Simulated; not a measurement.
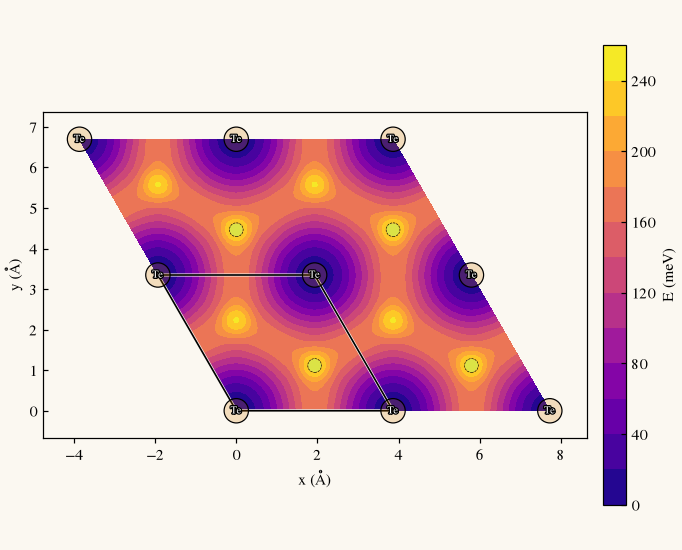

F on a two-dimensional sheet of HfTe₂ of the 1H type (3 atoms of substrate and one adsorbate in a 1 × 1 cell). F is moved over the surface cell at a fixed height above a rigid substrate; the origin of the map has the adsorbate above Te2; the height is held at 3.00 Å. Places are given modulo a cell vector. The map is drawn in real space over the plane of the surface. The scan uses a 6 × 6 grid; 10 points were computed and 26 follow by symmetry. All energies are given in meV relative to the lowest grid point. With one adsorbate in each 1 × 1 cell, its nearest image is 3.9 Å away, so neighbouring adsorbates interact. At a fixed height the lowest place need not be the adsorption site. These are results of an electronic-structure code, DFT PBE+D3(BJ), scalar-relativistic, plane waves, PAW, not measurements. Settings: cutoff 420 eV, k-mesh 9×9×1, gaussian smearing 0.05 eV, spin-polarised.

In the figure: filled contours, labelled circles for the atoms of the top layer and small ones for the second layer, the outline of one cell of the 2 × 2 shown. Between grid points the surface is interpolated.

The lowest grid point is at the top site over a surface Te atom, (0/6, 0/6) of the cell vectors. No other kind of well shows on this grid. The highest grid point, a threefold hollow over a second-layer Hf atom, (4/6, 2/6) of the cell vectors, lies 251 meV above the lowest. On the interpolated surface the easiest way out of the lowest well to its copy in the next cell or period passes a barrier of about 175 meV. At the lowest point the adsorbate has 1 Te at 3.00 Å as nearest neighbours, at the highest 3 Te at 3.74 Å.

The scan is repeated with another setting: the height is held at 2.20 Å; all else is set up alike.

Question: What does this change do to the map?

Answer: The lowest place stays at the top site over a surface Te atom, (0/6, 0/6) of the cell vectors. The span from the lowest to the highest grid point grows from 251 to 1006 meV. The easiest pass out of the lowest well goes from about 175 to about 880 meV on the interpolated surfaces. In the new map: at the lowest point the adsorbate has 1 Te at 2.20 Å as nearest neighbours, at the highest 3 Te at 3.13 Å.

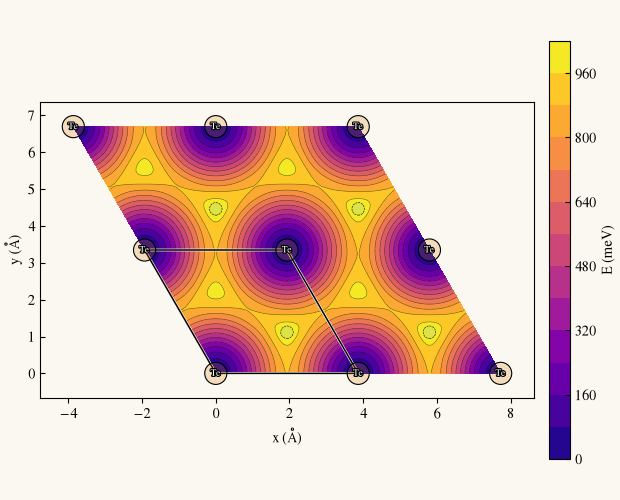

The map after the change, on a colour scale of its own. Drawn: filled contours, labelled circles for the atoms of the top layer and small ones for the second layer, the outline of one cell of the 2 × 2 shown. Between grid points the surface is interpolated.

PAW datasets: the set soft_1.

Timing: of two timed runs behind this (inputs of 4 atoms), the shorter took 17 min of wall time and the longer 22 min, on one thread of Arm Neoverse V1. Launch command: `dft run input.yaml --threads 1 --pin off --max-ram 3072MiB --backend cpu --events-out ev --progress --plain --runs-dir out`. The hosts were shared, so the times are rough. The program was a development build.
